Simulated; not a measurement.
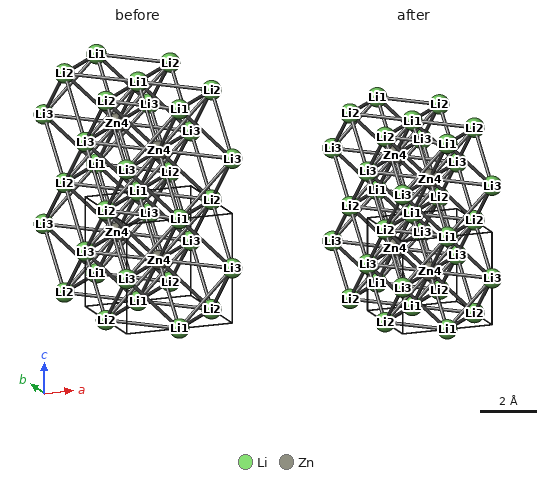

The structure of a crystal of Li₃Zn (a generated structure, set up in Pm-3m) before (left) and after (right) a relaxation, at one scale.

A ball-and-stick model of the cell of the calculation, repeated 1 × 2 × 2 with one cell outlined, seen slightly off an axis.

The run lets cell and atoms move.

The calculation used an electronic-structure code, Kohn-Sham DFT of a periodic cell, PBE, built-in PAW.

Input
```yaml
crystal:
  lattice:
    - [4.05496, 0.0, 0.0]
    - [0.0, 4.05496, 0.0]
    - [0.0, 0.0, 4.05496]
  atoms:
    - { symbol: Li, position: [0.5, 0.0, 0.0] }
    - { symbol: Li, position: [0.0, 0.5, 0.0] }
    - { symbol: Li, position: [0.0, 0.0, 0.5] }
    - { symbol: Zn, position: [0.5, 0.5, 0.5] }
hamiltonian:
  xc: pbe
  pseudopotentials: { kind: paw }
kpoints:
  mp_grid: { grid: [5, 5, 5] }
scf:
  occupations: { method: fermi_dirac, width: 0.05 }
output:
  forces: true
  stress: true
  eigenvalues: true
relax:
  f_tol: 0.01
  max_steps: 40
  cell: { stress_tol: 0.05, p_target: 30.0 }
```

Launched with:
```bash
dft run input.yaml --threads 2 --pin off --max-ram 5632MiB --backend cpu --events-out ev --progress --plain --runs-dir out
```

> Summarise the run.

The energy rises by 413 meV per atom in 5 accepted moves (6 points after the start). With the target pressure of 30 GPa, the enthalpy E + pV changes by −818 meV per atom. All forces vanish by symmetry, so only the cell relaxes. The pressure goes from 0.13 to 29.99 GPa. The SCF was repeated once at an unchanged geometry on a basis and grid sized afresh for the cell, which shifted the energy by 0.5 meV per atom at most. The atoms keep their places relative to the cell (all moves are under 0.005 Å). Cell: a = b = c 4.055 → 3.431 Å (−15.4 %). Volume −39.4 %. Some distances before and after: Li1–Zn4 2.867 → 2.426 Å, Li1–Li2 2.867 → 2.426 Å. The space group stays Pm-3m (No. 221). The run took 3.9 s on 2 threads of Arm Neoverse V1, with other jobs on the host, peak memory 0.31 GiB.
